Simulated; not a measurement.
# BFH2: molecular dynamics, part 2 of 2

The plan is to follow the molecule's vibrations and see whether its bonds hold. The start is relaxed first. Runs: 150 steps of 0.25 fs under a Nosé-Hoover thermostat at 300 K; 150 steps of 1 fs under a Nosé-Hoover thermostat at 500 K. SMILES of the start: BF.

RKS PBE0-D4/def2-SVP. The steps go on from the part before.

## Step 7: Run 2

150 steps of 1 fs under a Nosé-Hoover thermostat at 500 K, starting from the last frame of an earlier run, with new velocities.

File input.yaml:

```yaml
crystal:
  periodic: [false, false, false]
  atoms:
    - { symbol: B, position_ang: [-0.002204, -0.005287, -0.001974] }
    - { symbol: F, position_ang: [0.000856, 0.000474, 1.28744] }
    - { symbol: H, position_ang: [1.096921, 0.023971, -0.513455] }
    - { symbol: H, position_ang: [-1.089418, 0.023785, -0.5202] }
basis:
  gaussian: { orbitals: def2-SVP }
hamiltonian:
  xc: pbe0
  dispersion: d4
md:
  timestep: 1.0
  n_steps: 150
  ensemble: nvt_nose_hoover
  temperature: 500.0
  initial_velocities: maxwell_boltzmann
  seed: 262129
  nose_hoover: { tau: 100.0, chain_length: 5 }
```

On the command line:

```
> dft run input.yaml --threads 1 --pin off --max-ram 2048MiB --backend cpu --events-out ev --progress --plain --runs-dir out
```

Standard output, cut to the lines that bear on the results:

```text
Warning: RAYON_NUM_THREADS=1 ignored (pool sized by the plan → 1); use --threads N
[...]
Functional definition: PBE0
[...]
411 factors; integrals over basis functions are off by at most 6.3e-4 eV
[...]
mean field -3420.12071530 eV, -125.6871180464 hartree, gradient 7.6e-5 eV, S^2 0.000000; 0 other end points of the search recorded, 0 dependent functions left out
[...]
reference -3420.12073339 eV, -125.6871187109 hartree; 8, 8 occupied and 30, 30 virtual orbitals, 411 factors
md step     0: t =     0.00 fs  T =   500.0 K  F+E_penalty+E_count = -3420.13794276 eV  E_kin = 0.129260 eV  conserved = -3420.00868276 eV  (19 SCF iters)
[...]
md step    19: t =    19.00 fs  T =   573.1 K  F+E_penalty+E_count = -3420.15553605 eV  E_kin = 0.148153 eV  conserved = -3420.00827513 eV  (21 SCF iters, 3 dispersion substeps)
[...]
md step    38: t =    38.00 fs  T =   197.4 K  F+E_penalty+E_count = -3420.05434332 eV  E_kin = 0.051033 eV  conserved = -3420.00709468 eV  (21 SCF iters, 3 dispersion substeps)
[...]
md step    57: t =    57.00 fs  T =   362.4 K  F+E_penalty+E_count = -3420.09116825 eV  E_kin = 0.093679 eV  conserved = -3420.00633037 eV  (21 SCF iters, 3 dispersion substeps)
[...]
md step    74: t =    74.00 fs  T =   553.2 K  F+E_penalty+E_count = -3420.13379963 eV  E_kin = 0.143017 eV  conserved = -3420.00739882 eV  (22 SCF iters, 3 dispersion substeps)
md step    75: t =    75.00 fs  T =   516.3 K  F+E_penalty+E_count = -3420.12315113 eV  E_kin = 0.133485 eV  conserved = -3420.00706310 eV  (22 SCF iters, 3 dispersion substeps)
```

## Step 8: More of the same log: dynamics from the last frame of an earlier run

The log, continued, cut to the lines that bear on the results:

```text
md step    76: t =    76.00 fs  T =   448.0 K  F+E_penalty+E_count = -3420.10424410 eV  E_kin = 0.115826 eV  conserved = -3420.00652319 eV  (21 SCF iters, 3 dispersion substeps)
[...]
md step    94: t =    94.00 fs  T =   139.0 K  F+E_penalty+E_count = -3420.01076828 eV  E_kin = 0.035925 eV  conserved = -3420.00475741 eV  (21 SCF iters, 3 dispersion substeps)
[...]
md step   112: t =   112.00 fs  T =   367.7 K  F+E_penalty+E_count = -3420.05558291 eV  E_kin = 0.095048 eV  conserved = -3420.00565638 eV  (21 SCF iters, 3 dispersion substeps)
[...]
md step   130: t =   130.00 fs  T =   787.8 K  F+E_penalty+E_count = -3420.14171791 eV  E_kin = 0.203673 eV  conserved = -3420.00807479 eV  (21 SCF iters, 3 dispersion substeps)
[...]
md step   148: t =   148.00 fs  T =   705.3 K  F+E_penalty+E_count = -3420.08157156 eV  E_kin = 0.182339 eV  conserved = -3420.00716130 eV  (22 SCF iters, 3 dispersion substeps)
[...]
md step   149: t =   149.00 fs  T =   480.1 K  F+E_penalty+E_count = -3420.01873934 eV  E_kin = 0.124125 eV  conserved = -3420.00497940 eV  (22 SCF iters, 3 dispersion substeps)
[...]
md step   150: t =   150.00 fs  T =   256.0 K  F+E_penalty+E_count = -3419.95743243 eV  E_kin = 0.066191 eV  conserved = -3420.00313539 eV  (22 SCF iters, 3 dispersion substeps)
Total energy: -3419.95745063 eV, -125.6811181802 hartree
Atom 0 at    -0.019349    -0.002348    -0.038817 Å, force     2.204837     0.438931     1.089041 eV/Å
Atom 1 at     0.006576    -0.003757     1.329129 Å, force    -0.257864    -0.107394    -2.379299 eV/Å
Atom 2 at     1.060375     0.056296    -0.707362 Å, force    -0.732488    -0.200418     1.108183 eV/Å
Atom 3 at    -0.976820     0.039683    -0.716931 Å, force    -1.214486    -0.131119     0.182075 eV/Å
Dipole moment:    -0.045401    -0.016948    -0.148832 e Å
```

Wall time 69 s (1 thread of Arm Neoverse V1, shared host); peak memory 0.077 GiB.

## Step 9: Frames and traces

The trajectory, every 6 steps (energies from step 0):

```
time (fs)  T (K)  potential energy change (meV/atom)  conserved energy change (meV/atom)
      0.0    500                                 0.0                                0.00
      6.0    441                                 3.9                                0.13
     12.0    245                                16.8                                0.30
     18.0    639                                -8.9                               -0.09
     24.0    177                                21.7                                0.47
     30.0    552                                -2.8                                0.05
     36.0    278                                15.8                                0.51
     42.0    313                                13.5                                0.39
     48.0    453                                 5.1                                0.44
     54.0    193                                22.4                                0.56
     60.0    522                                 1.5                                0.32
     66.0    216                                22.2                                0.62
     72.0    462                                 6.5                                0.35
     78.0    341                                15.7                                0.63
     84.0    331                                16.8                                0.49
     90.0    494                                 7.7                                0.59
     96.0    153                                30.9                                0.85
    102.0    583                                 4.4                                0.67
    108.0    107                                37.2                                1.18
    114.0    510                                12.1                                0.85
    120.0    284                                29.6                                1.22
    126.0    259                                32.3                                1.13
    132.0    587                                14.1                                1.04
    138.0    119                                46.9                                1.38
    144.0    745                                 8.9                                0.87
    150.0    256                                45.1                                1.39
```

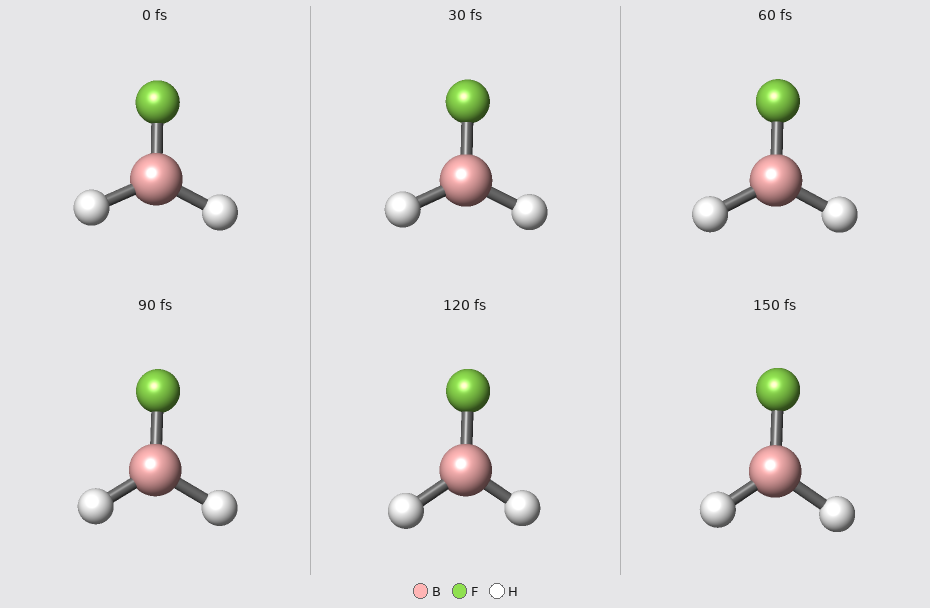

The system at six times, viewed from a chosen angle. Sticks join atoms within a bonding distance in each frame.

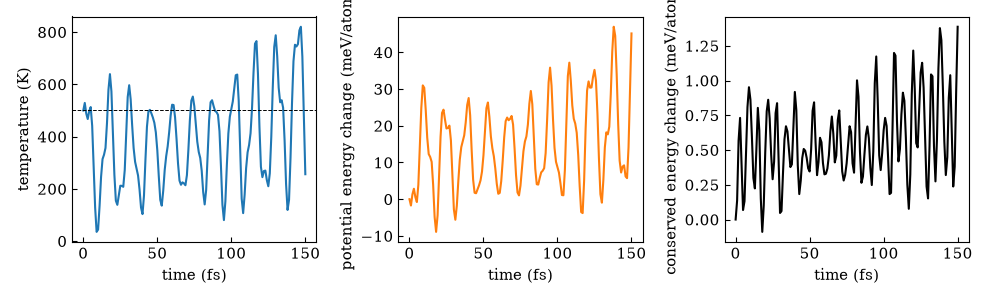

Time series of the run, each on its own scale. The dashed line is the set temperature.

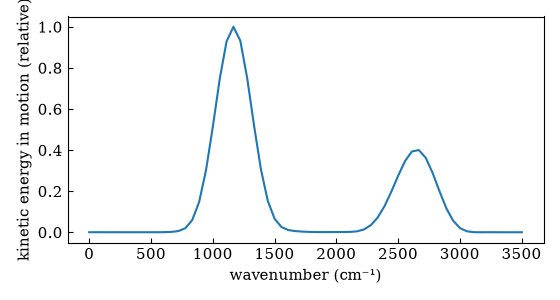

Power spectrum of the mass-weighted velocities; a run of 150 fs resolves no finer than about 440 cm⁻¹.

Maxima of the velocity power spectrum (cm⁻¹, relative height; resolution about 440 cm⁻¹): 1170 (100), 2670 (40).

## Step 10: Positions and forces

Positions (Å) and forces (eV/Å):

```xyz
4
time_fs=19.0 T=573 dE=-0.0176
B    -0.001    0.002   -0.001   -0.539   -0.035   -1.115
F     0.002   -0.001    1.291   -0.096    0.010    1.234
H     1.071   -0.004   -0.537    0.195    0.012   -0.284
H    -1.090    0.001   -0.574    0.440    0.013    0.165
4
time_fs=38.0 T=197 dE=0.0836
B     0.005    0.005   -0.034    0.499   -0.204    0.729
F    -0.003   -0.002    1.324    0.249    0.060   -1.946
H     1.029   -0.017   -0.739   -0.220    0.078    0.998
H    -1.025   -0.011   -0.641   -0.528    0.066    0.218
4
time_fs=56.0 T=325 dE=0.0554
B    -0.007   -0.005   -0.016   -0.621    0.324    0.588
F     0.005    0.000    1.291   -0.339   -0.108    0.832
H     1.086    0.024   -0.432    0.712   -0.094   -1.111
H    -1.105    0.033   -0.526    0.247   -0.121   -0.309
4
time_fs=75.0 T=516 dE=0.0148
B     0.004    0.010   -0.006    0.490   -0.386   -1.069
F    -0.003   -0.003    1.296    0.314    0.104    0.638
H     1.107   -0.028   -0.628   -1.011    0.154    0.640
H    -1.098   -0.021   -0.519    0.207    0.128   -0.209
4
time_fs=94.0 T=139 dE=0.1272
B    -0.007    0.001   -0.021   -0.969    0.118    0.628
F     0.006   -0.003    1.317   -0.248   -0.031   -1.251
H     0.967    0.016   -0.645    1.621   -0.034   -0.216
H    -0.993    0.020   -0.738   -0.404   -0.052    0.839
4
time_fs=112.0 T=368 dE=0.0824
B    -0.003    0.003   -0.002    0.902    0.119   -1.080
F     0.001   -0.004    1.284    0.173   -0.045    1.825
H     1.149    0.018   -0.514   -1.189   -0.044   -0.027
H    -1.123    0.016   -0.446    0.115   -0.030   -0.718
4
time_fs=131.0 T=708 dE=0.0210
B     0.002    0.014   -0.033   -1.658   -0.359    1.495
F     0.003   -0.006    1.309    0.027    0.117   -0.958
H     1.050   -0.011   -0.547    0.848    0.103   -0.649
H    -1.125   -0.021   -0.555    0.783    0.139    0.112
4
time_fs=150.0 T=256 dE=0.1805
B    -0.019   -0.002   -0.039    2.205    0.439    1.089
F     0.007   -0.004    1.329   -0.258   -0.107   -2.379
H     1.060    0.056   -0.707   -0.733   -0.200    1.108
H    -0.977    0.040   -0.717   -1.214   -0.131    0.182
```

Reading of run 2. Against a set 500 K the second half averages 437 K with a spread of 198 K. The conserved energy strays from its start by at most 1.39 meV/atom, 5.5 % of the mean kinetic energy, which is poor: the step of 1 fs is too long for the fastest motion. No bond forms or breaks.

## Step 11: Summary of results

This closing draws on all 2 parts.

| quantity | value |
| --- | --- |
| relaxation of the start | 2 moves, 0.022 eV lower |
| run 1: length | 150 steps of 0.25 fs |
| run 1: temperature, first and last step | 300 and 151 K |
| run 1: temperature, second half | mean 135 K, from 27 to 228 K |
| run 1: potential energy, second half | +11 meV/atom from this run's first step |
| run 1: largest change of the conserved energy | 0.03 meV/atom |
| run 1: bonds formed or broken | 0 |
| run 2: length | 150 steps of 1 fs |
| run 2: temperature, first and last step | 500 and 256 K |
| run 2: temperature, second half | mean 437 K, from 80 to 820 K |
| run 2: potential energy, second half | +18 meV/atom from this run's first step |
| run 2: largest change of the conserved energy | 1.39 meV/atom |
| run 2: bonds formed or broken | 0 |

**Reading.** Mean temperatures of the second halves: 135 K, 437 K. No bond formed or broke in any run. Averages from a run of 150 fs with 4 atoms are rough. The nuclei move classically, without zero-point motion, which matters most for hydrogen.
